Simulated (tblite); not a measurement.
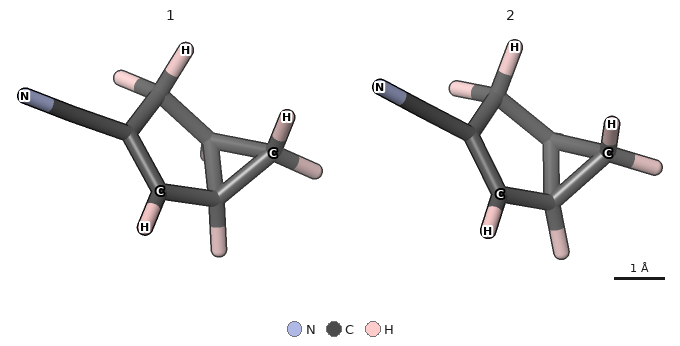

Two geometries of C7H7N, drawn at one scale. One is the start of a relaxation, the other its converged end. Style: stick. Shown at a tilt.

Level of theory: GFN2-xTB geometry optimisation, gas phase (tblite 0.8.0). 

Question: Which geometry has the lower energy?

Answer: Structure 2 is the relaxed one. The energy falls by 12.6 kcal/mol in 52 geometry steps. The largest move after the best rigid fit is that of an H atom, 0.38 Å. Largest moves by element: H 0.38 Å, N 0.37 Å, C 0.23 Å. Near-neighbour distances that change, for instance: C–N 1.191 → 1.148 Å, C–H 1.118 → 1.079 Å, C–C 1.474 → 1.512 Å, C–C 1.432 → 1.402 Å. Among the angles between lasting bonds that change: C–C–C 125.5° → 114.4°, C–C–H 112.9° → 121.9°, C–C–H 113.1° → 119.6°.
